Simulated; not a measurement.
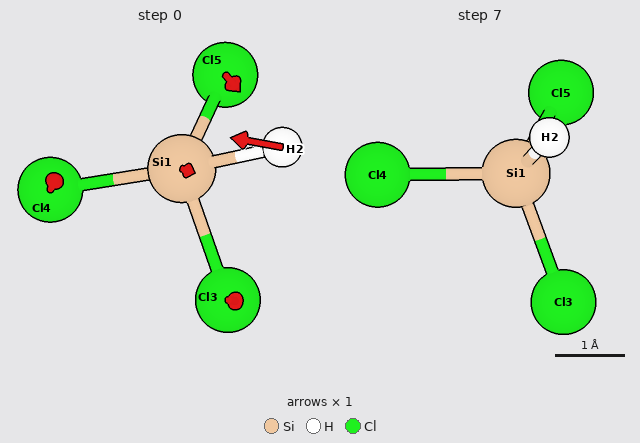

The structure of SiHCl3 before (left) and after (right) a relaxation, at one scale. The red arrows give the displacements, at their true length.

The picture is a ball-and-stick view, seen at a tilt.

These are results of an electronic-structure code, RKS PBE0-D4/def2-TZVP, not measurements.

The input:
```yaml
crystal:
  periodic: [false, false, false]
  atoms:
    - {symbol: Si, position_ang: [1.795023, 0.239374, 0.812534]}
    - {symbol: H, position_ang: [0.414208, 0.981977, 0.205003]}
    - {symbol: Cl, position_ang: [1.899560, 1.898753, 1.998179]}
    - {symbol: Cl, position_ang: [3.344285, -0.864982, 1.643210]}
    - {symbol: Cl, position_ang: [2.425903, 0.278246, -1.136350]}
basis:
  gaussian: {orbitals: def2-TZVP}
hamiltonian: {xc: pbe0, dispersion: d4}
relax: {f_tol: 0.005, max_steps: 200}
```

Run as
```bash
dft run in.yaml --threads 4 --pin off --events-out ev --progress --plain --max-ram 66560MiB --backend cuda --devices 0, --max-vram 37GiB
```

**What changed between the two?**

Over 7 geometry steps the energy falls by 51.5 kcal/mol. Largest force component: 2.5 eV/Å at the start, 0.00085 eV/Å at the end. The atom that moves furthest after the best rigid fit is H2 (0.87 Å). By element the largest moves are H 0.87 Å, Cl 0.59 Å, Si 0.28 Å. Some distances before and after: Si1–H2 1.681 → 1.469 Å, Si1–Cl4 2.076 → 2.030 Å, Si1–Cl5 2.049 → 2.030 Å, Si1–Cl3 2.042 → 2.030 Å. Bond angles that change, for instance: H2–Si1–Cl4 172.9° → 109.4°, H2–Si1–Cl3 83.9° → 109.4°, Cl3–Si1–Cl5 121.4° → 109.5°. The run took about 15 s of wall time on a shared GPU.

Hardware used: one NVIDIA H100 GPU, with 4 threads of AMD EPYC 7R13. The host and GPU were shared with other jobs. The program was a development build.
